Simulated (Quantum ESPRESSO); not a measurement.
# Band gap under strain: 1T-ZrSSe monolayer

Runs of 1T-ZrSSe monolayer, by PBE in Quantum ESPRESSO; each point is a run of its own.

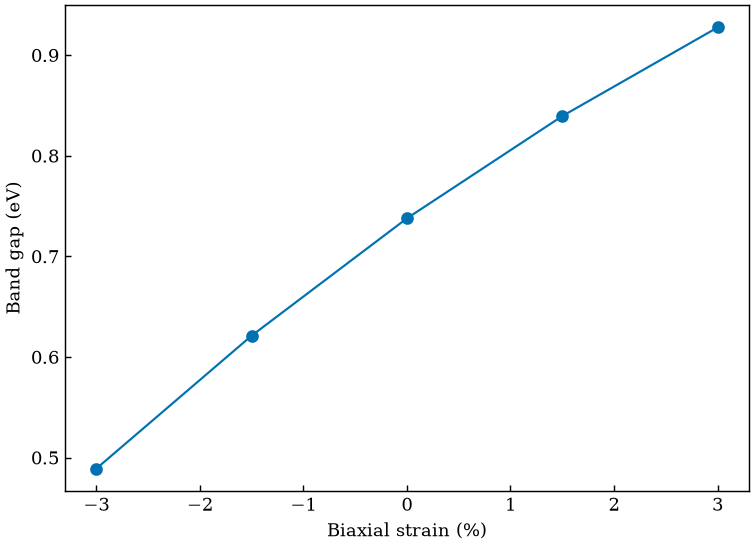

The gap is 0.74 eV in the starting cell, from which the strain counts, 0.49 eV at −3 % and 0.93 eV at +3 %. The gaps are taken between the mesh's k-points, so a finer mesh can make them a little smaller.

Values given without a source come from calculations.

The run (Quantum ESPRESSO, whole script of 5 runs, PBE, ZrSeS, k-mesh 12×12×1, cutoff 40 Ry) took 2.8 min on 4 MPI ranks of Arm Neoverse V2, shared host.

[This study's Quantum ESPRESSO runs used version 7.5.]
